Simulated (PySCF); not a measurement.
# C₂H₆F₃NSi (SMILES CN[SiH2]C(F)(F)F): what the fields show

| atom | x (Å) | y (Å) | z (Å) |
| --- | --- | --- | --- |
| C | 1.5481 | 0.4197 | 0.8002 |
| N | 0.9107 | 0.6616 | -0.4828 |
| Si | -0.3844 | -0.2057 | -1.1780 |
| C | -1.6249 | -0.4880 | 0.2931 |
| F | -2.8384 | -0.8848 | -0.1433 |
| F | -1.2204 | -1.4470 | 1.1581 |
| F | -1.8419 | 0.6101 | 1.0430 |
| H | 0.8333 | -0.0228 | 1.4871 |
| H | 1.8891 | 1.3668 | 1.2197 |
| H | 2.4046 | -0.2537 | 0.7109 |
| H | 1.5397 | 1.1332 | -1.1163 |
| H | -0.1723 | -1.5672 | -1.6837 |
| H | -1.0475 | 0.6783 | -2.1258 |

Geometry: GFN2-xTB.

Theory: PySCF 2.14.0, wB97X-D/def2-SVPD, SCF density, gas phase.

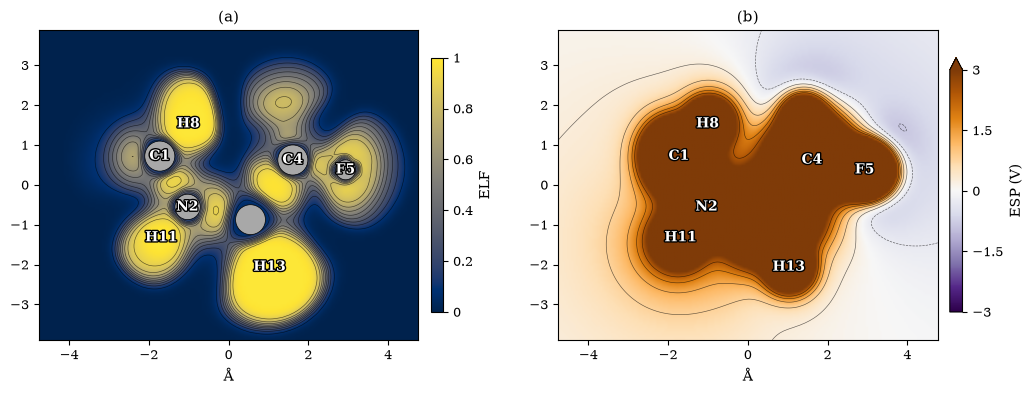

Figure 1. (a) electron localisation function; (b) electrostatic potential on the plane of atoms C1, N2 and H11. Grey discs cover the atomic cores in the ELF map.

Q: What do the fields say about this system?

A: The section cuts through C, N, F and H sites. C–F (1.35 Å): the ELF peaks at about 0.85 between the atoms; a shared but strongly polarised pair. C–N (1.45 Å): the ELF peaks at about 0.95 between the atoms (a covalent bond). N–H (1.01 Å): the ELF climbs to about 1 towards the hydrogen, as it does in any bond to H: a covalent bond by its length. C–H (1.09 Å): the ELF climbs to about 1 towards the hydrogen (an ordinary covalent bond to hydrogen). The ELF also peaks beside F5 and F6, away from the bonds: lone-pair regions. In this plane, outside the dense part of the molecule, the potential is most negative (−0.8 V) near F5.

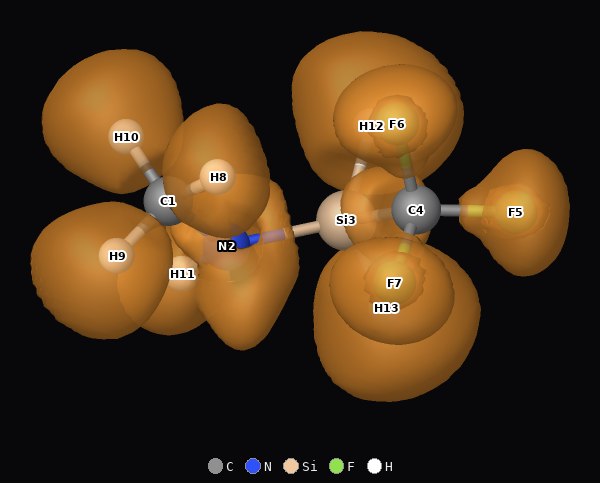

Figure 2. Isosurface of the electron localisation function at 0.75 (orange), seen from one side. Core shells and regions of very low density are left out.

Q: Describe the localisation domains.

A: The surface consists of one region between bonded C–Si atoms (shared pairs), five regions around hydrogen nuclei, three regions on F in which the atom's valence shell and bonds are merged and one joined region spread over several atoms (H, N), in which their bonds and any lone pairs are merged.

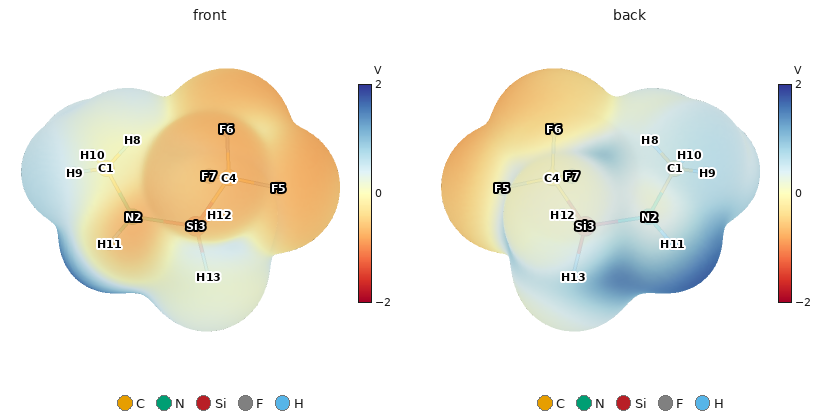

Figure 3. The molecular electrostatic potential painted on the density surface at 0.001 e/bohr³, seen from the front and from behind; the colour scale runs from red (negative) to blue (positive).

Q: Where is the surface potential most negative and most positive?

A: The most negative region (about −0.8 V) lies over N2, F5, F6 and F7, the most positive (about +1.6 V) over H11.

Q: What dipole moment does the calculation give?

A: Its dipole moment is 3.50 D.

Time and hardware: the TDDFT wB97X-D/def2-SVPD run behind this (13 atoms in its input) took 75 s (wall time) on one thread of Arm Neoverse N1, with a peak memory of 0.84 GiB. The host was shared with other jobs.
